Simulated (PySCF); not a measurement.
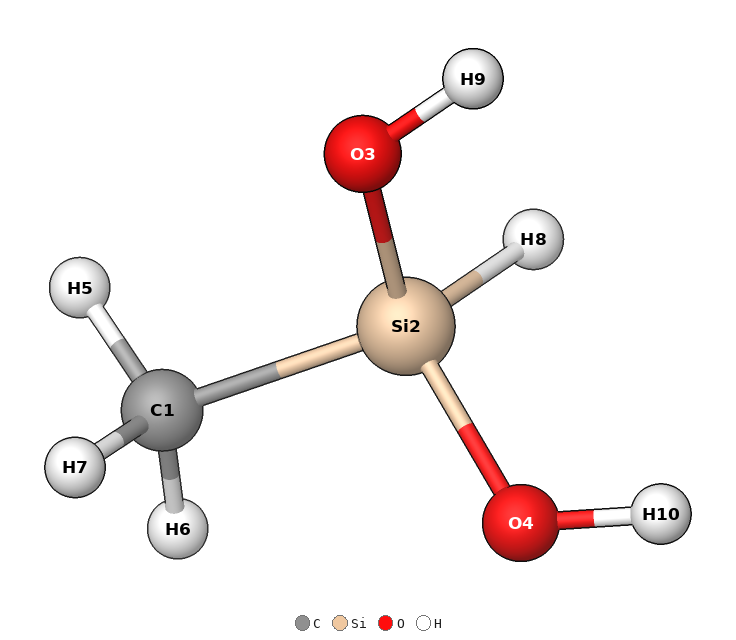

The geometry was computed by an optimisation with PBE0-D3(BJ)/def2-SVP. No frequency run is at hand to confirm it as a minimum. Properties computed with B3LYP/pcJ-1 indirect spin-spin coupling, non-relativistic, gas phase (PySCF 2.14.0). Isotopes: 13C, 1H, 17O, 29Si.

Give the spin–spin coupling constants of these pairs, with the number of bonds between them: Si2/H8, Si2/O4, Si2/H9, Si2/H10.

```json
{"pair": "Si2, H8", "bonds apart": "1", "J (Hz)": "−232.2"}
{"pair": "Si2, O4", "bonds apart": "1", "J (Hz)": "−31.6"}
{"pair": "Si2, H9", "bonds apart": "2", "J (Hz)": "1.7"}
{"pair": "Si2, H10", "bonds apart": "2", "J (Hz)": "1.3"}
```

The B3LYP/pcJ-1 indirect spin-spin coupling run behind this (10 atoms in its input) needed 14 s on one thread (processor not recorded).
